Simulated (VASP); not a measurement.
## AlAs: potential calculation (part 1 of 2)

- system: AlAs (2 atoms in the cell)
- method: Kohn-Sham DFT of a periodic cell, PBE, spin-orbit coupling, VASP PAW PBE potentials, recommended (VASP 6.6.1)

The structure was built on a prototype by a generator; it need not be a known phase.

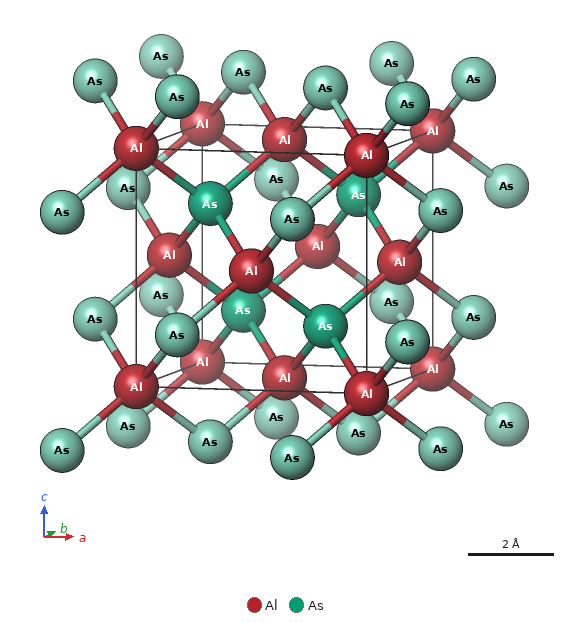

The structure as given in the input (ball-and-stick view of the cell 4 times as large as that of the calculation, set on its symmetry axes, seen slightly off an axis; neighbours outside the cell are drawn fainter). Near neighbours in the crystal (not all of them lie inside the picture): Al has 4 As at 2.45 Å; As has 4 Al at 2.45 Å.

## INCAR
```
ALGO = Normal ; EDIFF = 1E-6
ENCUT = 520 ; GGA = PE
GGA_COMPAT = F ; ISIF = 2
ISMEAR = 0 ; LASPH = T
LCHARG = T ; LORBIT = 11
LREAL = F ; LSORBIT = T
LVHAR = T ; LWAVE = F
MAGMOM = 0 0 0 0 0 0 ; NELM = 100
PREC = Accurate ; SIGMA = 0.02
```

## KPOINTS
```
k-points
0
Gamma
  10 10 10
```

## POSCAR
```
AlAs                                    
1.0
   -0.0000000000      2.8330683440      2.8330683440
    2.8330683440     -0.0000000000      2.8330683440
    2.8330683440      2.8330683440      0.0000000000
  Al              As            
     1     1
Direct
     0.0000000000000000    0.0000000000000000    0.0000000000000000
     0.2500000000000000    0.2500000000000000    0.2500000000000000
```

Machine: 1 thread of AMD EPYC (Zen 3), 360 GiB of memory available, shared host.

Command:
```bash
cat potpaw_PBE.64/Al/POTCAR potpaw_PBE.64/As/POTCAR > POTCAR
mpirun -np 1 vasp_ncl > vasp.out
```

## OSZICAR
```
N       E                     dE             d eps       ncg     rms          rms(c)
DAV:   1     0.196284588920E+02    0.19628E+02   -0.27867E+03  2336   0.780E+02
DAV:   2    -0.796974460414E+01   -0.27598E+02   -0.25129E+02  3320   0.122E+02
DAV:   3    -0.959309016483E+01   -0.16233E+01   -0.16148E+01  3208   0.298E+01
DAV:   4    -0.961063689576E+01   -0.17547E-01   -0.17545E-01  2648   0.378E+00
DAV:   5    -0.961100411361E+01   -0.36722E-03   -0.36722E-03  3320   0.551E-01    0.322E+00
DAV:   6    -0.942062642719E+01    0.19038E+00   -0.20192E-01  2744   0.288E+00    0.186E+00
DAV:   7    -0.938745185189E+01    0.33175E-01   -0.12272E-01  2920   0.221E+00    0.654E-01
DAV:   8    -0.938804012654E+01   -0.58827E-03   -0.77395E-03  2408   0.664E-01    0.128E-01
DAV:   9    -0.938818570640E+01   -0.14558E-03   -0.31349E-04  2912   0.154E-01    0.868E-02
DAV:  10    -0.938826175672E+01   -0.76050E-04   -0.52761E-05  2728   0.547E-02    0.432E-02
DAV:  11    -0.938830684193E+01   -0.45085E-04   -0.71611E-05  2432   0.643E-02    0.940E-03
DAV:  12    -0.938830707208E+01   -0.23015E-06   -0.39138E-06  2792   0.126E-02
   1 F= -.93883071E+01 E0= -.93883071E+01  d E =-.548988E-28  mag=    -0.0000    -0.0000    -0.0000
```

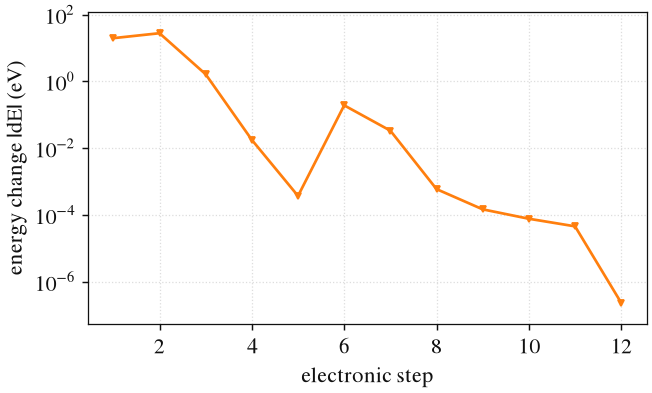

Convergence of the self-consistent field: energy change |dE| against the electronic step. It takes 12 electronic steps. The density is held fixed in the first few steps, and dE rises again when its update begins.

## Parts of OUTCAR
```
EDIFF = 1E-6
   ENCUT = 520
   GGA = PE
   ISIF = 2
   ISMEAR = 0
   LASPH = T
   LORBIT = 11
   LREAL = F
   LSORBIT = T
   NELM = 100
   PREC = Accurate

 ion  position               nearest neighbor table
   1  0.000  0.000  0.000-   2 2.45   2 2.45   2 2.45   2 2.45
   2  0.250  0.250  0.250-   1 2.45   1 2.45   1 2.45   1 2.45

  LATTYP: Found a face centered cubic cell.
 ALAT       =     5.6661366880

  Lattice vectors:

 A1 = (   0.0000000000,   2.8330683440,   2.8330683440)
 A2 = (   2.8330683440,   0.0000000000,   2.8330683440)
 A3 = (   2.8330683440,   2.8330683440,   0.0000000000)

Analysis of symmetry for initial positions (statically):
=====================================================================
 Subroutine PRICEL returns:
 Original cell was already a primitive cell.

 Routine SETGRP: Setting up the symmetry group for a
 face centered cubic supercell.

 Subroutine GETGRP returns: Found 24 space group operations
 (whereof 24 operations were pure point group operations)
 out of a pool of 48 trial point group operations.

The static configuration has the point symmetry T_d .

Analysis of symmetry for dynamics (positions and initial velocities):
=====================================================================
 Subroutine PRICEL returns:
 Original cell was already a primitive cell.

 Routine SETGRP: Setting up the symmetry group for a
 face centered cubic supercell.

 Subroutine GETGRP returns: Found 24 space group operations
 (whereof 24 operations were pure point group operations)
 out of a pool of 48 trial point group operations.

The dynamic configuration has the point symmetry T_d .

Analysis of structural, dynamic, and magnetic symmetry:
=====================================================================
 Subroutine PRICEL returns:
 Original cell was already a primitive cell.

 Routine SETGRP: Setting up the symmetry group for a
 face centered cubic supercell.

 Subroutine GETGRP returns: Found 24 space group operations
 (whereof 24 operations were pure point group operations)
 out of a pool of 48 trial point group operations.

The overall configuration has the point symmetry T_d .

 Subroutine INISYM returns: Found 24 space group operations
 (whereof 24 operations are pure point group operations),
 and found     1 'primitive' translations

----------------------------------------------------------------------------------------

                                     Primitive cell

  volume of cell :      45.4780

  direct lattice vectors                    reciprocal lattice vectors
     0.000000000  2.833068344  2.833068344    -0.176487094  0.176487094  0.176487094
     2.833068344  0.000000000  2.833068344     0.176487094 -0.176487094  0.176487094
     2.833068344  2.833068344  0.000000000     0.176487094  0.176487094 -0.176487094

  length of vectors
     4.006563675  4.006563675  4.006563675     0.305684614  0.305684614  0.305684614

  position of ions in fractional coordinates (direct lattice)
     0.000000000  0.000000000  0.000000000
     0.250000000  0.250000000  0.250000000

  ion indices of the primitive-cell ions
   primitive index   ion index
                 1           1
                 2           2

----------------------------------------------------------------------------------------

 KPOINTS: k-points

Automatic generation of k-mesh.
 Grid dimensions read from file:
 generate k-points for:   10   10   10

 Generating k-lattice:

  Cartesian coordinates                     Fractional coordinates (reciprocal lattice)
    -0.017648709  0.017648709  0.017648709     0.100000000  0.000000000  0.000000000
     0.017648709 -0.017648709  0.017648709     0.000000000  0.100000000  0.000000000
     0.017648709  0.017648709 -0.017648709     0.000000000  0.000000000  0.100000000

  Length of vectors
     0.030568461  0.030568461  0.030568461

  Shift w.r.t. Gamma in fractional coordinates (k-lattice)
     0.000000000  0.000000000  0.000000000

 Subroutine IBZKPT returns following result:
 ===========================================

 Found     73 irreducible k-points:

 Following reciprocal coordinates:
            Coordinates               Weight
  0.000000  0.000000  0.000000      1.000000
  0.100000  0.000000  0.000000      4.000000
 -0.100000  0.000000  0.000000      4.000000
  0.200000  0.000000  0.000000      4.000000
 -0.200000  0.000000  0.000000      4.000000
  0.300000  0.000000  0.000000      4.000000
 -0.300000  0.000000  0.000000      4.000000
  0.400000  0.000000  0.000000      4.000000
 -0.400000  0.000000  0.000000      4.000000
  0.500000  0.000000  0.000000      4.000000
  0.100000  0.100000  0.000000      6.000000
  0.200000  0.100000  0.000000     12.000000
 -0.200000 -0.100000  0.000000     12.000000
  0.300000  0.100000  0.000000     12.000000
 -0.300000 -0.100000  0.000000     12.000000
  0.400000  0.100000  0.000000     12.000000
 -0.400000 -0.100000  0.000000     12.000000
  0.500000  0.100000  0.000000     12.000000
  0.500000 -0.100000  0.000000     12.000000
 -0.400000  0.100000  0.000000     12.000000
  0.400000 -0.100000  0.000000     12.000000
 -0.300000  0.100000  0.000000     12.000000
  0.300000 -0.100000  0.000000     12.000000
 -0.200000  0.100000  0.000000     12.000000
 [... further k-points ...]
   k-points           NKPTS =     73   k-points in BZ     NKDIM =     73   number of bands    NBANDS=     16
   number of dos      NEDOS =    301   number of ions     NIONS =      2
   total plane-waves  NPLWV =  27000
   dimension x,y,z NGX =    30 NGY =   30 NGZ =   30
   dimension x,y,z NGXF=    60 NGYF=   60 NGZF=   60
   ions per type =               1   1
   NGX,Y,Z   is equivalent  to a cutoff of  12.45, 12.45, 12.45 a.u.
   NGXF,Y,Z  is equivalent  to a cutoff of  24.90, 24.90, 24.90 a.u.
 SYSTEM =  unknown system
   PREC   = accura    normal or accurate (medium, high low for compatibility)
   ISTART =      0    job   : 0-new  1-cont  2-samecut
   ICHARG =      2    charge: 1-file 2-atom 10-const
   ISPIN  =      1    spin polarized calculation?
   LNONCOLLINEAR =      T non collinear calculations
   LSORBIT =      T    spin-orbit coupling
   LASPH  =      T    aspherical Exc in radial PAW
   ENCUT  =  520.0 eV  38.22 Ry    6.18 a.u.   7.45  7.45  7.45*2*pi/ulx,y,z
   NELM   =    100;   NELMIN=  2; NELMDL= -5     # of ELM steps
   EDIFF  = 0.1E-05   stopping-criterion for ELM
   LREAL  =      F    real-space projection
   EDIFFG = 0.1E-04   stopping-criterion for IOM
   NSW    =      0    number of steps for IOM
   IBRION =     -1    ionic relax: 0-MD 1-quasi-New 2-CG
   NFREE  =      0    steps in history (QN), initial steepest desc. (CG)
   ISIF   =      2    stress and relaxation
   ISYM   =      2    0-nonsym 1-usesym 2-fastsym
   POTIM  = 0.5000    time-step for ionic-motion
   TEBEG  =    0.0;   TEEND  =   0.0 temperature during run
   PSTRESS=    0.0 pullay stress
   NELECT =       8.0000    total number of electrons
   NUPDOWN=      -1.0000    fix difference up-down
   EMIN   =  10.00;   EMAX   =-10.00  energy-range for DOS
   EFERMI =   0.00;   METHOD = LEGACY
   ISMEAR =     0;   SIGMA  =   0.02  broadening in eV -4-tet -1-fermi 0-gaus
   EFERMI_NEDOS =   21; number of points for ismear=-14 and -15
   IALGO  =     38    algorithm
   IMIX   =      4    mixing-type and parameters
     AMIX     =   0.40;   BMIX     =  1.00
     AMIX_MAG =   1.60;   BMIX_MAG =  1.00
  volume/ion in A,a.u.               =      22.74       153.45
  Fermi-wavevector in a.u.,A,eV,Ry     =   0.917285  1.733418 11.448110  0.841412
  Thomas-Fermi vector in A             =   2.042237
   LORBIT       =     11    0 simple, 1 ext, 2 COOP (PROOUT), +10 PAW based schemes
   GGA     = PE    functional components
   LHFCALC =     F    Hartree Fock is set to
   AEXX    =    0.0000 exact exchange contribution
   IVDW    =     0    specifies the selected vdW correction
   LEPSILON=     F    determine dielectric tensor
   LRPA    =     F    only Hartree local field effects (RPA)
 Gauss-broadening in eV      SIGMA  =   0.02
  energy-cutoff  :      520.00
  volume of cell :       45.48
 maximum number of plane-waves:      2486
 NGX is ok and might be reduce to    30
   NGX = 15   NGY = 15   NGZ = 15

 number of electron       8.0000000 magnetization      -0.0000000      0.0000000     -0.0000000

 number of electron       8.0000000 magnetization       0.0000000     -0.0000000      0.0000000

 number of electron       8.0000000 magnetization      -0.0000000     -0.0000000     -0.0000000

 number of electron       8.0000000 magnetization       0.0000000      0.0000000      0.0000000
```

Timing: the VASP run behind this (2 atoms in its input) took 2.3 min of wall time on one MPI rank of AMD EPYC 7R43 (Zen 3). The machine was shared with other jobs.
